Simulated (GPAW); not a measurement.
# Where the electrons go in YPd₃

YPd₃, cubic, space group Pm3̄m (No. 221); a = 4.125 Å. The map shows the electron density less that of free, spherical, neutral atoms set at the same places, in a plane through a Pd atom and its nearest neighbour. It comes from a density by PBE in GPAW (a 450 eV cutoff and 6 × 6 × 6 k-points). The geometry is the one relaxed with PBE. Orange marks more electrons than in the free atoms, purple fewer; grey discs hide the 0.65 Å about each nucleus in or near the plane. Values under −0.11 e/Å³, found near nuclei, share the last colour.

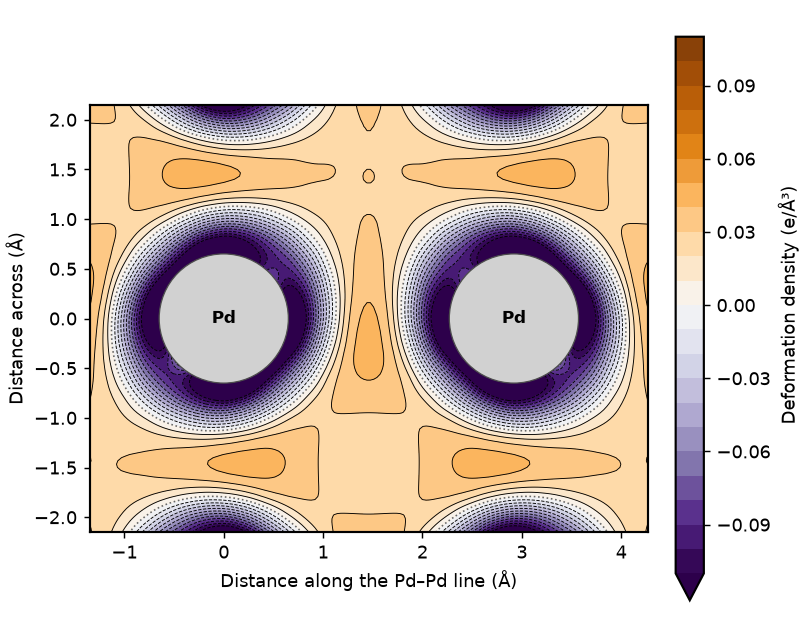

The two atoms are 2.92 Å apart, and the deformation density between them is highest about halfway, at 0.046 e/Å³. There is no strong ridge between the nuclei, as is usual for metals, whose bonding electrons are spread over the whole crystal. In the whole cell, more than half an ångström from the nuclei, the deformation density runs from −0.235 to 0.048 e/Å³. Whether YPd₃ takes this structure at room conditions isn't tested here.

Values given without a source come from calculations.

Measured cost: 22 s on 4 MPI ranks of Arm Neoverse N1, shared host (GPAW, SCF and density, PBE, YPd3, 4 atoms, k-mesh 6×6×6, cutoff 450 eV).
